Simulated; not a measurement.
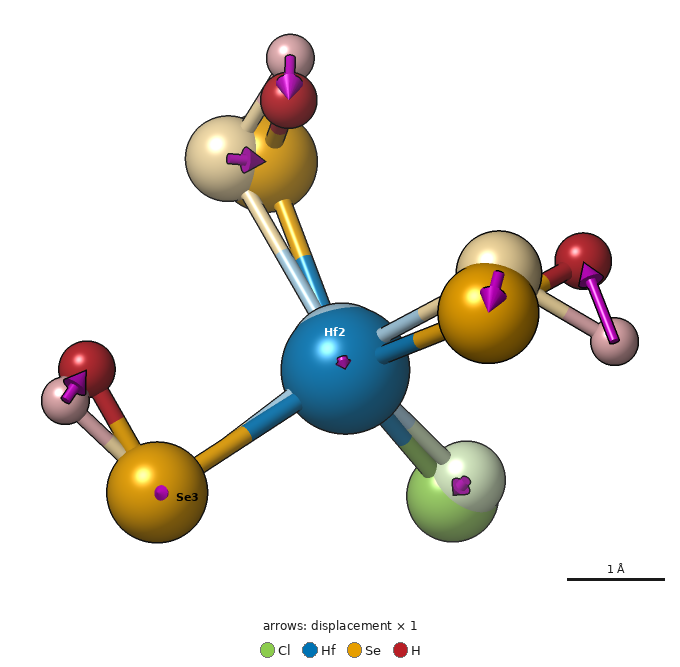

This is a relaxation of HfH3Se3Cl. The starting structure is drawn faded, the final one solid; purple arrows show the displacements, at their true length. The two geometries are superimposed by the best rigid fit.

The picture is a ball-and-stick view, seen at a tilt.

The start comes from GFN2-xTB.

These are results of RKS PBE0-D4/def2-TZVP, not measurements. Set-up: force threshold 0.005 eV/Å; at most 150 steps.

Atoms of which element are displaced furthest, and by how much?

Answer. Hydrogen: up to 0.98 Å, against 0.52 Å for selenium.

What happened in the run?

Answer. The atom that moves furthest after the best rigid fit is an H atom (0.98 Å). Largest moves by element: H 0.98 Å, Se 0.52 Å, Cl 0.27 Å, Hf 0.14 Å. Among the contacts that change: Cl–Hf 2.260 → 2.323 Å, H–Se 1.418 → 1.476 Å, Hf–Se 2.522 → 2.551 Å, Hf–Se 2.539 → 2.560 Å. Bond angles that change, for instance: Hf–Se–H 104.5° → 88.2°, Hf–Se–H 102.6° → 86.7°, Hf–Se–H 102.2° → 86.3°. Among other motions, groups turn about Hf–Se by about 65°, Hf–Se by about 30°. The energy falls by 38.5 kJ/mol in 18 accepted moves (20 points after the start). The largest force component goes from 1.3 to 0.0028 eV/Å. The line search rejected the trial steps at points 13, 16 of the run, counted from 0. The forces were under the threshold at step 18 (counted from 0), but the run went on from there.

Time and hardware: the PBE0-D4/def2-TZVP relaxation behind this (8 atoms in its input) took 4.4 min of wall time on 4 threads of Arm Neoverse V1. Launch command: `dft run in.yaml --threads 4 --pin off --events-out ev --progress --plain --max-ram 11315MiB`. The host was shared with other jobs. The program was a development build.
